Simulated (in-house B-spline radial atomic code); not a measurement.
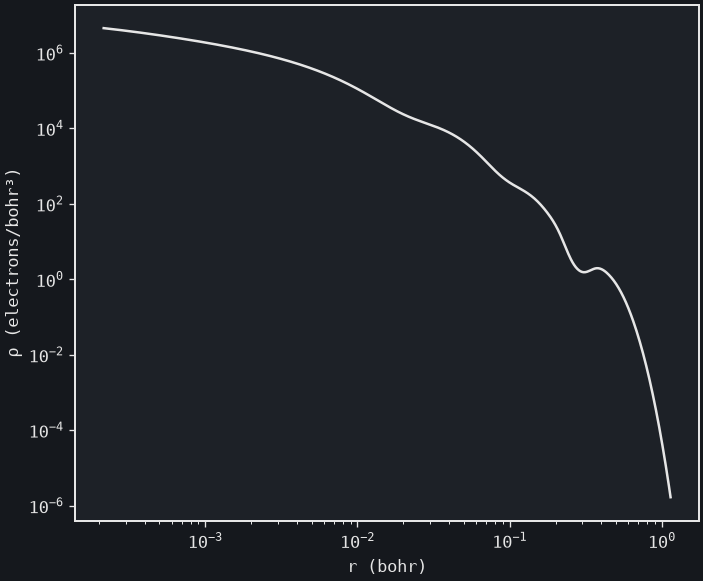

Np⁷⁸⁺ (Z = 93, 15 electrons); electrons: [Ne] 3s1 3p3 5f1 (open shells shared over both j by 2j + 1). Computed with an in-house B-spline radial code: Dirac-Hartree-Fock, average of configuration, Fermi nucleus, basis-set limit.

```
Z = 93
electrons = 15.0
configuration = [Ne] 3s1 3p3 5f1
hamiltonian = dirac
method = hf
spin_polarised = False
nucleus = fermi
rms_radius = 5.743554869145866
mass_number = 237
atomic_mass = 237.04817164
speed_of_light = 137.035999084
```

The plot shows the electron density ρ(r) on a logarithmic scale.

> Read the plot.

The density falls from 4.5×10⁶ electrons/bohr³ at the inner end (r = 0.00021 bohr) to 0.001 at r = 0.865 bohr, a common measure of the size of an atom or ion. The highest occupied orbital, 5f7/2 (⟨r⟩ = 0.391 bohr, −3445 eV), is also the most diffuse and sets the fall-off far out: over the last part drawn ln ρ falls by 24 per bohr, against 2√(−2ε) = 32 for the pure exponential. The steps in the slope mark the shells; the radial density has its minima at 0.019 and 0.29 bohr.

Timing: the calculation behind this took 0.44 s (wall time) on one thread (processor not recorded).
